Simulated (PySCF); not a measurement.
**Geometry relaxation of C₃H₈Al (charge +1)**

C₃H₈Al, charge +1, computed with PBE0-D3(BJ)/def2-SVP geometry optimisation, gas phase (PySCF 2.14.0).

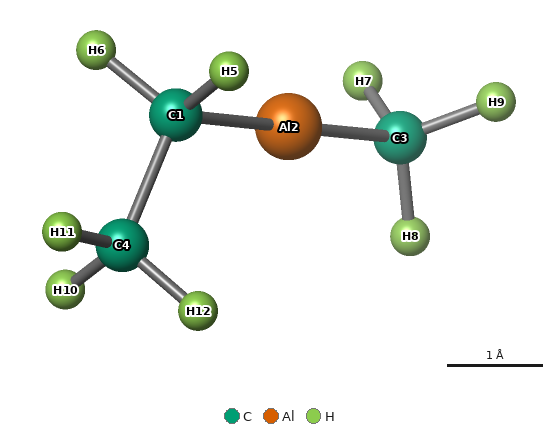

*The structure as given in the input (ball-and-stick view, seen at a tilt; atoms are numbered from 1 in the order of the input). Sticks mark near contacts.*

Summary:

```csv
quantity,value
outcome,converged
total energy,−360.878503 hartree
point group,Cs
hardware,"1 CPU thread, shared host"
wall time,15 s
peak memory,0.41 GiB
```

Input file:
```
{"job": {"xc": "PBE0", "basis": "def2-SVP", "d3": "d3bj", "grid": 1, "kind": "geom"}, "charge": 1, "multiplicity": 1}
C     -1.233898    -0.028606     0.148077
Al     0.686891     0.462694     0.231011
C      2.582167     0.951766     0.315922
C     -1.472155    -1.548241    -0.050304
H     -1.731111     0.300922     1.079012
H     -1.716394     0.528290    -0.676428
H      2.845339     1.659111    -0.486893
H      3.233297     0.069598     0.211028
H      2.823756     1.431433     1.277839
H     -1.037828    -1.903425    -0.984194
H     -2.542462    -1.742276    -0.081881
H     -1.049231    -2.131531     0.767268
```

The first line tells a small driver script what to run in PySCF; the rest is the geometry in Å.

Run as:
```bash
OMP_NUM_THREADS=1 python <driver script> task.json out
```

What the program printed:
```
step   0  E = -360.87585360  max force = 0.013635
step   1  E = -360.87827572  max force = 0.004842
step   2  E = -360.87842403  max force = 0.002663
step   3  E = -360.87848053  max force = 0.001238
step   4  E = -360.87849613  max force = 0.000983
step   5  E = -360.87850293  max force = 0.000337
optimisation converged
```

Trajectory as extended XYZ (Å, eV, eV/Å), 6 frames, from step=0 to step=5:
```
12
Properties=species:S:1:pos:R:3:forces:R:3 step=0 energy=-9819.93216
C    -1.2339   -0.0286    0.1481    0.2924  -0.4432  -0.0505
Al    0.6869    0.4627    0.2310   -0.1075   0.1375   0.0154
C     2.5822    0.9518    0.3159   -0.4871  -0.1537  -0.0285
C    -1.4722   -1.5482   -0.0503    0.4488   0.7011   0.0991
H    -1.7311    0.3009    1.0790    0.1744   0.1716   0.0035
H    -1.7164    0.5283   -0.6764    0.1793   0.1631   0.0476
H     2.8453    1.6591   -0.4869   -0.0958   0.0272  -0.0690
H     3.2333    0.0696    0.2110   -0.0547  -0.1066  -0.0175
H     2.8238    1.4314    1.2778   -0.0967   0.0156   0.0770
H    -1.0378   -1.9034   -0.9842    0.0683  -0.1891  -0.3207
H    -2.5425   -1.7423   -0.0819   -0.3854  -0.0667  -0.0133
H    -1.0492   -2.1315    0.7673    0.0641  -0.2568   0.2570
12
Properties=species:S:1:pos:R:3:forces:R:3 step=1 energy=-9819.99807
C    -1.1407   -0.2418    0.1469    0.1396   0.2490   0.0322
Al    0.6467    0.5008    0.2267   -0.0287  -0.1199  -0.0127
C     2.4016    1.2635    0.3086   -0.0463  -0.0315   0.0023
C    -1.3311   -1.7482   -0.0446   -0.0941  -0.0522  -0.0183
H    -1.6195    0.1120    1.0822   -0.0215  -0.0269  -0.0451
H    -1.6283    0.3345   -0.6652   -0.0271  -0.0398   0.0377
H     2.5540    1.9944   -0.5036   -0.0137  -0.0063   0.0089
H     3.1634    0.4710    0.2082   -0.0106   0.0087  -0.0003
H     2.5615    1.7750    1.2732   -0.0108  -0.0026  -0.0149
H    -0.9062   -2.1135   -0.9904    0.0182   0.0169   0.0051
H    -2.4115   -1.9641   -0.0708    0.0710  -0.0143  -0.0005
H    -0.9038   -2.3392    0.7777    0.0239   0.0188   0.0055
12
Properties=species:S:1:pos:R:3:forces:R:3 step=2 energy=-9820.00210
C    -1.1441   -0.2292    0.1488    0.0104   0.1369   0.0131
Al    0.6390    0.4966    0.2262    0.0079  -0.0524  -0.0058
C     2.3924    1.2493    0.3063   -0.0010  -0.0209   0.0005
C    -1.3207   -1.7383   -0.0430    0.0036  -0.0394  -0.0049
H    -1.6277    0.1192    1.0822   -0.0236  -0.0117  -0.0094
H    -1.6380    0.3408   -0.6624   -0.0254  -0.0130   0.0094
H     2.5448    1.9794   -0.5062   -0.0027   0.0023  -0.0012
H     3.1510    0.4545    0.2053    0.0073   0.0087  -0.0002
H     2.5537    1.7611    1.2700   -0.0006   0.0036  -0.0014
H    -0.8868   -2.0956   -0.9877    0.0070  -0.0039  -0.0009
H    -2.3950   -1.9732   -0.0705    0.0086  -0.0051   0.0009
H    -0.8824   -2.3202    0.7800    0.0084  -0.0051  -0.0002
12
Properties=species:S:1:pos:R:3:forces:R:3 step=3 energy=-9820.00364
C    -1.1528   -0.2159    0.1512   -0.0637   0.0198  -0.0007
Al    0.6326    0.4949    0.2257    0.0176   0.0033   0.0008
C     2.3895    1.2365    0.3031    0.0145  -0.0192  -0.0018
C    -1.3118   -1.7301   -0.0409    0.0551   0.0048   0.0035
H    -1.6429    0.1258    1.0833   -0.0022  -0.0073   0.0035
H    -1.6551    0.3469   -0.6595   -0.0023  -0.0053  -0.0018
H     2.5424    1.9659   -0.5098   -0.0016   0.0028  -0.0047
H     3.1466    0.4405    0.2017    0.0086   0.0059  -0.0002
H     2.5534    1.7493    1.2658   -0.0007   0.0028   0.0032
H    -0.8706   -2.0814   -0.9847   -0.0045  -0.0050  -0.0036
H    -2.3814   -1.9828   -0.0689   -0.0168   0.0037   0.0015
H    -0.8637   -2.3054    0.7820   -0.0040  -0.0063   0.0003
12
Properties=species:S:1:pos:R:3:forces:R:3 step=4 energy=-9820.00406
C    -1.1599   -0.2087    0.1530   -0.0506  -0.0072  -0.0017
Al    0.6289    0.4959    0.2255    0.0066   0.0195   0.0028
C     2.3900    1.2287    0.3003    0.0130  -0.0152  -0.0026
C    -1.3067   -1.7250   -0.0388    0.0395   0.0085   0.0026
H    -1.6528    0.1285    1.0850    0.0078  -0.0031   0.0053
H    -1.6666    0.3493   -0.6579    0.0076  -0.0008  -0.0036
H     2.5431    1.9576   -0.5133   -0.0016   0.0007  -0.0027
H     3.1463    0.4321    0.1986    0.0033   0.0030  -0.0002
H     2.5558    1.7425    1.2622   -0.0013   0.0010   0.0012
H    -0.8633   -2.0735   -0.9828   -0.0076  -0.0027  -0.0023
H    -2.3746   -1.9856   -0.0664   -0.0103  -0.0003   0.0008
H    -0.8541   -2.2973    0.7839   -0.0066  -0.0035   0.0005
12
Properties=species:S:1:pos:R:3:forces:R:3 step=5 energy=-9820.00425
C    -1.1659   -0.2034    0.1549   -0.0160  -0.0152  -0.0011
Al    0.6256    0.4990    0.2253   -0.0041   0.0173   0.0024
C     2.3912    1.2223    0.2968    0.0057  -0.0072  -0.0022
C    -1.3033   -1.7210   -0.0365    0.0100   0.0066   0.0008
H    -1.6589    0.1310    1.0876    0.0074  -0.0008   0.0034
H    -1.6746    0.3516   -0.6565    0.0070   0.0009  -0.0020
H     2.5450    1.9504   -0.5175   -0.0001  -0.0006  -0.0008
H     3.1457    0.4241    0.1950   -0.0011  -0.0010  -0.0005
H     2.5594    1.7370    1.2580   -0.0001  -0.0001  -0.0008
H    -0.8598   -2.0680   -0.9811   -0.0041   0.0009  -0.0010
H    -2.3701   -1.9870   -0.0631   -0.0018  -0.0011   0.0007
H    -0.8480   -2.2915    0.7860   -0.0029   0.0003   0.0010
```

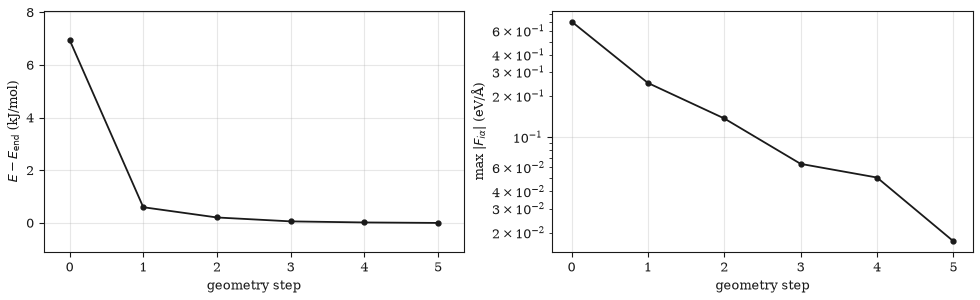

*Progress of the relaxation, step by step (steps are counted from 0).*

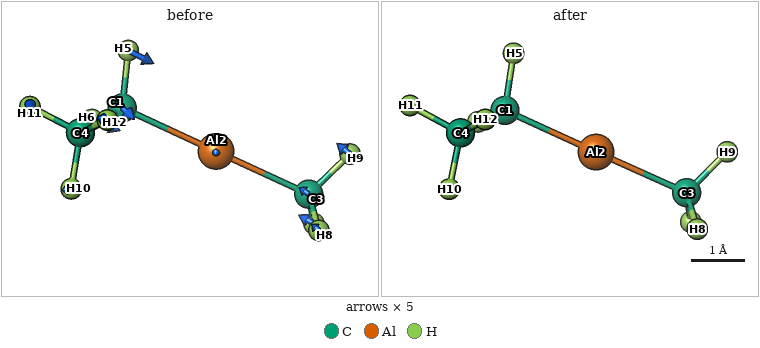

*Before (left) and after (right) the relaxation, at one scale (ball-and-stick view, seen at a tilt). The blue arrows give the displacements, magnified 5 times.*

The energy falls by 6.96 kJ/mol in 5 geometry steps. The largest force component goes from 0.7 to 0.017 eV/Å. The largest move after the best rigid fit is that of H6, 0.12 Å. By element the largest moves are H 0.12 Å, C 0.08 Å, Al 0.03 Å. Among the contacts that change: C1–Al2 1.984 → 1.926 Å, Al2–C3 1.959 → 1.909 Å, C1–C4 1.551 → 1.536 Å, C4–H10 1.089 → 1.100 Å. Among the angles that change: Al2–C1–C4 113.4° → 116.6°, Al2–C1–H5 109.0° → 105.9°, C4–C1–H5 109.3° → 111.3°. (Atoms are counted from 1 in the order of the input.)

Hardware used: one thread of Arm Neoverse V2. The machine was shared with other jobs.
